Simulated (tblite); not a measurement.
## Frequency calculation of C₂H₈AlNO

C₂H₈AlNO, computed with IPEA1-xTB, R-SCC (tblite 0.8.0).

The geometry was optimised with IPEA1-xTB.

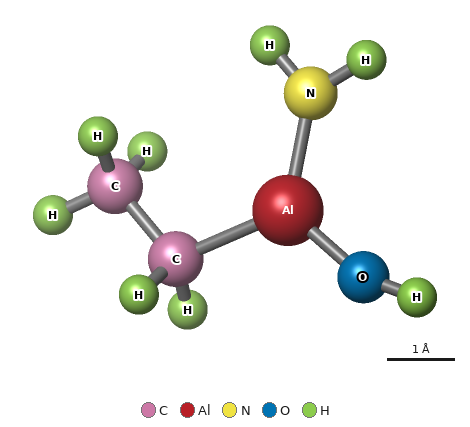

The structure (ball-and-stick view, seen at a tilt). Sticks mark near contacts.

The input (run.py):
```python
"""IPEA1-xTB harmonic vibrations"""
import json
import numpy as np
from tblite.interface import Calculator
from tblite.interface import symbols_to_numbers
from ase.data import atomic_masses

geometry = """
C     -1.214415     0.429326     1.310925
C      0.130499     0.943371     0.781373
Al     0.792793    -0.132599    -0.712372
N     -0.140418    -1.538078    -1.310744
O      2.229933     0.246714    -1.442228
H     -1.561368     1.046111     2.143350
H     -1.134908    -0.602381     1.668110
H     -1.984450     0.451397     0.533193
H      0.852853     0.958366     1.612832
H      0.013292     1.999467     0.491140
H      0.094630    -2.176406    -2.077879
H     -1.036760    -1.874375    -0.947692
H      2.978921     0.214287    -2.035209
"""
lines = [l.split() for l in geometry.strip().splitlines()]
symbols = [l[0] for l in lines]
numbers = np.array(symbols_to_numbers(symbols))
positions = np.array([l[1:4] for l in lines], float) / 0.52917721

calc = Calculator("IPEA1-xTB", numbers, positions, charge=0, uhf=0)
calc.set("verbosity", 0)
calc.set("accuracy", 1)
sp = calc.singlepoint()
h = 0.005  # bohr
n = positions.size
H, D = np.zeros((n, n)), np.zeros((n, 3))
for a in range(n):
    g, d = [], []
    for sign in (1, -1):
        x = positions.ravel().copy()
        x[a] += sign * h
        calc.update(x.reshape(-1, 3))
        y = calc.singlepoint()
        g.append(y.get('gradient').ravel())
        d.append(y.get('dipole'))
    H[a], D[a] = (g[0] - g[1]) / (2 * h), (d[0] - d[1]) / (2 * h)
mass = np.repeat(atomic_masses[numbers], 3)
H = (H + H.T) / 2 / np.sqrt(np.outer(mass, mass))
# project out translations and rotations
com = positions - atomic_masses[numbers] @ positions / atomic_masses[numbers].sum()
T = [np.tile(v, len(numbers)) for v in np.eye(3)] + [np.cross(com, v).ravel() for v in np.eye(3)]
U, sv, _ = np.linalg.svd((np.array(T) * np.sqrt(mass)).T)
Q = U[:, (sv > 1e-3 * sv.max()).sum():]
w, V = np.linalg.eigh(Q.T @ H @ Q)
freq = np.sign(w) * np.sqrt(np.abs(w)) * 5140.487
inten = (((Q @ V).T / np.sqrt(mass)) @ D) ** 2
inten = inten.sum(axis=1) * 974.88
print(f"E = {sp.get('energy'):.8f} Eh, max gradient {np.abs(sp.get('gradient')).max():.2e} Eh/bohr")
print("mode   frequency/cm^-1   IR/(km/mol)")
for i, (v, s) in enumerate(zip(freq, inten), 1):
    print(f"{i:4d} {v:14.2f} {s:14.3f}")
zpe = freq[freq > 0].sum() / 2 / 219474.63
print(f"imaginary modes: {(freq < -10).sum()}, zero-point energy {zpe:.6f} Eh = {zpe * 2625.4996:.4f} kJ/mol")
out = {k: np.asarray(sp.get(k)).tolist() for k in ("energy", "gradient", "charges", "dipole", "orbital-energies", "orbital-occupations")}
out.update(symbols=symbols, positions=(positions * 0.529177210903).tolist(), frequencies=freq.tolist(), intensities=inten.tolist(), zpe=zpe)
json.dump(out, open("results.json", "w"))
```

Command:
```bash
python run.py
```

The program's output:
```
E = -19.26096003 Eh, max gradient 1.72e-05 Eh/bohr
mode   frequency/cm^-1   IR/(km/mol)
   1          50.52          1.872
   2         122.85         39.487
   3         123.22         14.193
   4         189.58         67.239
   5         226.09         19.673
   6         275.88         43.528
   7         310.15         65.749
   8         359.04          0.173
   9         450.97         34.737
  10         466.11        428.731
  11         571.60        135.844
  12         587.88          1.396
  13         658.38         35.835
  14         756.00        285.574
  15         829.99        226.409
  16        1018.98          6.351
  17        1078.52         12.349
  18        1156.30          2.930
  19        1361.50         24.053
  20        1366.64          7.823
  21        1566.84          0.696
  22        1597.00          0.237
  23        1639.09          3.004
  24        1647.43          1.703
  25        1664.37         33.776
  26        3354.79         89.218
  27        3370.49        100.043
  28        3466.60         50.620
  29        3467.42         83.584
  30        3492.65         87.580
  31        3790.08         20.059
  32        3813.54         12.341
  33        4151.04         22.286
imaginary modes: 0, zero-point energy 0.111588 Eh = 292.9747 kJ/mol
```

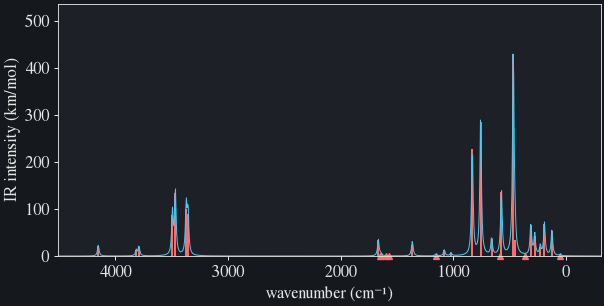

Harmonic infrared spectrum, unscaled: sticks (degenerate modes added up, dark ones marked on the axis) with a Lorentzian envelope of 16 cm⁻¹ full width, scaled to the tallest stick. 33 modes from 51 to 4151 cm⁻¹, none imaginary. The strongest line is at 466 cm⁻¹ (429 km/mol).

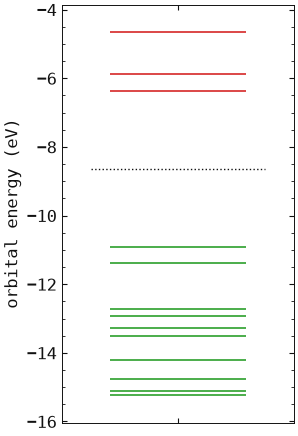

Orbital energies near the frontier; the dotted line parts filled from empty levels, and levels within 0.02 eV of each other stand side by side. Highest filled −10.92 eV, lowest empty −6.37 eV, 4.55 eV apart.

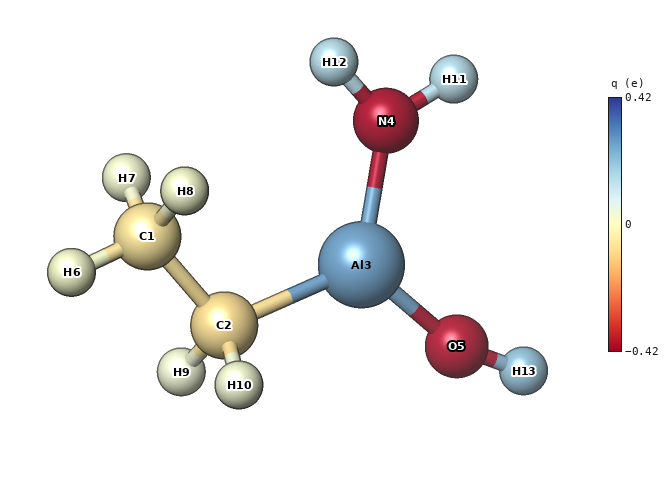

Mulliken charges, as the colour of each atom (ball-and-stick view, seen at a tilt; atoms are numbered from 1 in the order of the input). By element: C −0.08 to −0.06, Al +0.27, N −0.40, O −0.40 and H +0.02 to +0.22 e.

Summary:

| quantity | value |
| --- | --- |
| outcome | converged |
| total energy | −19.260960 hartree |
| basis functions | 45 |
| largest force | 0.001 eV/Å |
| HOMO | −10.92 eV |
| LUMO | −6.37 eV |
| zero-point energy | 0.111588 hartree |
| dipole moment | 1.04 D |
| wavenumbers, lowest and highest | 51 and 4151 cm⁻¹ |
| hardware | 1 thread of Arm Neoverse V2, 24 GiB of memory available, shared host |
| wall time | 0.56 s |
| peak memory | 0.11 GiB |

Notes:

Settings chosen away from the usual ones: displacement.
